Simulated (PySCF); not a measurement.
```xyz
14
charge 0, multiplicity 1
C     0.9576    1.1287   -0.6839
S    -0.1199    0.5309    0.6879
C    -1.6721    0.5929   -0.1974
B     0.3366   -1.3471    0.3786
C     1.8078   -1.4805    0.6933
N     2.9596   -1.5334    0.7604
H     0.9438    2.1700   -0.5581
H     0.5453    0.8634   -1.6094
H     1.9201    0.7103   -0.5337
H    -2.3288    0.0193    0.4784
H    -1.7124    0.1214   -1.1461
H    -2.1109    1.6509   -0.1597
H     0.0169   -1.4924   -0.7592
H    -0.4742   -1.9345    1.0187
```

Geometry: a frame of a GFN2-xTB molecular-dynamics simulation, not a minimum.

Work out the structure from the coordinates.

The molecule is C3H8BNS. SMILES: `C[S+](C)[BH2-]C#N`. It has no ring. Among its groups: nitrile, B–H bond. Coordination, clear cases only: 2 C tetrahedral; 1 S trigonal pyramidal; 1 B tetrahedral.

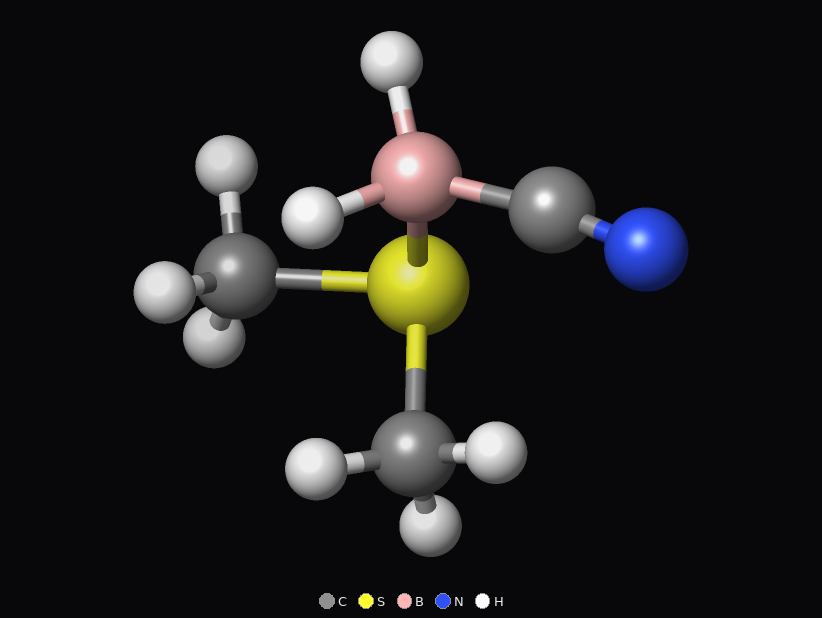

Timing: the PBE0/pcSseg-1 NMR shielding run behind this (14 atoms in its input) took 48 s (wall time) on one thread (processor not recorded).
